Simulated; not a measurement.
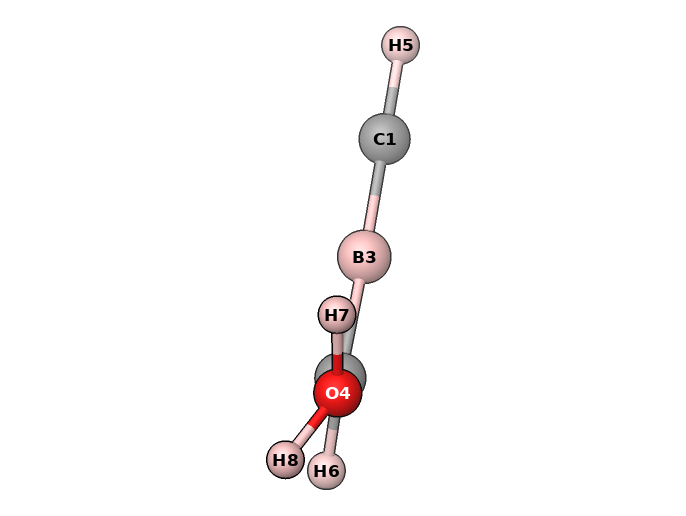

C2 lies behind O4. The molecule seen nearly along the O4–C2 bond, O4 in front. Depth is shown by fading: the farther an atom, the more it takes the colour of the background. Charge +1, singlet. Computed geometry: PBE-D4/def2-SVP optimisation. No frequency run is at hand to confirm it as a minimum.

> What is the torsion angle H7–O4–C2–B3? The sign is positive where the front bond must turn clockwise to cover the back bond.

11°, synperiplanar (eclipsed).

The calculation behind this (8 atoms in its input) took 7 s on 2 threads of Intel Xeon 6975P-C. The host was shared, so the time is rough. The program was a development build.
